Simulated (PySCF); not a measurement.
C₂H₇F₅Ge₃ (SMILES FC(F)(F)[C](F)(F)[GeH2][GeH2][GeH3])

Input file:

```
{"job": {"kind": "uv", "xc": "wB97X-D", "basis": "def2-SVPD", "ip": true}, "charge": 0, "multiplicity": 1}
F      2.754844    -0.585574    -1.264825
C      1.852370    -1.183346    -0.492928
F      2.319644    -2.365689    -0.125401
F      0.746750    -1.374747    -1.216565
C      1.533090    -0.302182     0.719575
F      0.651786    -0.993729     1.487405
F      2.677105    -0.169636     1.426457
Ge     0.759365     1.509720     0.305222
Ge    -1.368731     1.198040    -0.806942
Ge    -2.572715    -0.607848     0.270702
H      1.811817     2.282053    -0.505880
H      0.599742     2.140684     1.697105
H     -1.120869     0.903647    -2.296976
H     -2.156426     2.519070    -0.696406
H     -1.903049    -1.951197    -0.050982
H     -2.572395    -0.379060     1.791798
H     -4.028707    -0.628183    -0.231473
```

Launched as:

```sh
OMP_NUM_THREADS=1 python probes_run.py task.json out
```

Geometry: PBE0-D3(BJ)/def2-SVP.

Level of theory: wB97X-D/def2-SVPD, SCF density, gas phase in PySCF 2.14.0.

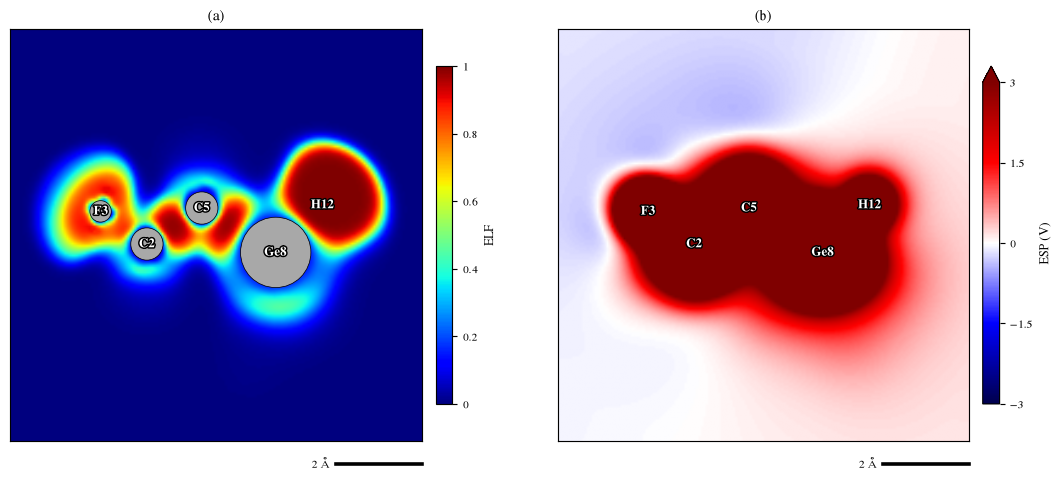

Figure 1. (a) electron localisation function; (b) electrostatic potential on the plane of atoms C2, C5 and Ge8. Grey discs cover the atomic cores in the ELF map.

Question: Read the bonding off the picture.

Answer: The plane passes through C, F, Ge and H nuclei. C–F (1.32 Å): the ELF peaks at about 0.85 between the atoms; a shared but strongly polarised pair. C–C (1.53 Å): the ELF peaks at about 1 between the atoms (a shared electron pair). C–Ge (2.01 Å): the ELF peaks at about 1 in the valence shell of C, 0.7 Å from its nucleus, and is about 0.75 at the midpoint. Ge–H (1.54 Å): the ELF climbs to about 1 towards the hydrogen. The ELF also peaks beside F3, away from the bonds: lone-pair regions. In this plane, outside the dense part of the molecule, the potential is most negative (−0.4 V) near F7, which lies off the plane.

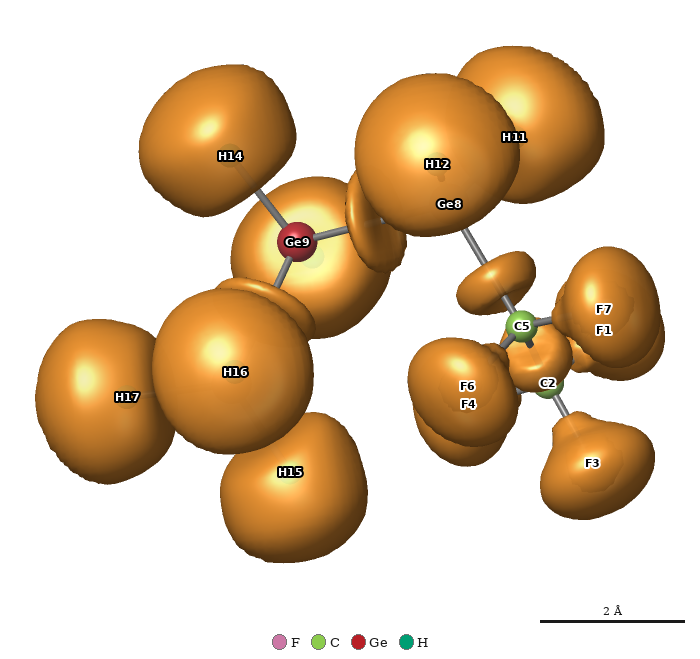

Figure 2. Isosurface of the electron localisation function at 0.75 (orange), seen across its widest extent. Only the valence region is drawn (cores and ρ < 0.01 e/Å³ removed).

Question: Identify the bonds, lone pairs and shells in this picture.

Answer: The ELF exceeds this value in one region between bonded C–C atoms (shared pairs), two regions between bonded Ge–Ge atoms (shared pairs), seven regions around hydrogen nuclei, one lobe of the valence shell of C pointing towards Ge (polar bonds) and five regions on F in which the atom's valence shell and bonds are merged.

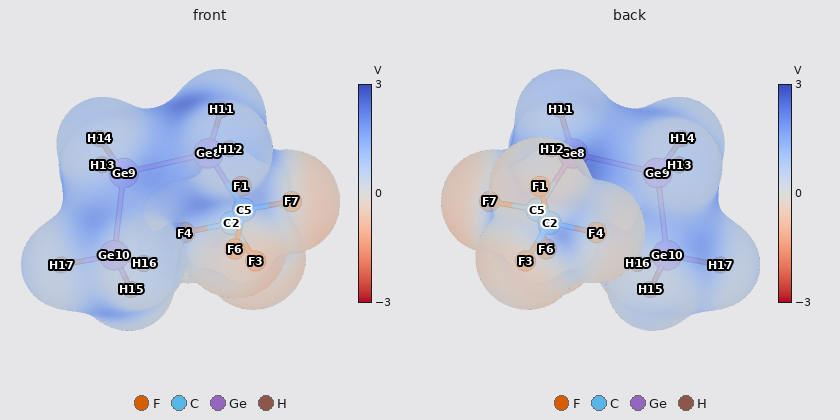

Figure 3. The molecular electrostatic potential painted on the density surface at 0.004 e/bohr³, seen from the front and from behind; red is negative and blue positive.

Question: Where is the surface potential most negative and most positive?

Answer: The most negative region (about −0.5 V) lies over F6 and F7, the most positive (about +2.3 V) over Ge8.

Question: What dipole moment does the calculation give?

Answer: Its dipole moment is 2.22 D.

Timing: the TDDFT wB97X-D/def2-SVPD run behind this (17 atoms in its input) took 17 min on one thread of Arm Neoverse N1, with a peak memory of 1.9 GiB. The host was shared with other jobs, which can slow a run.
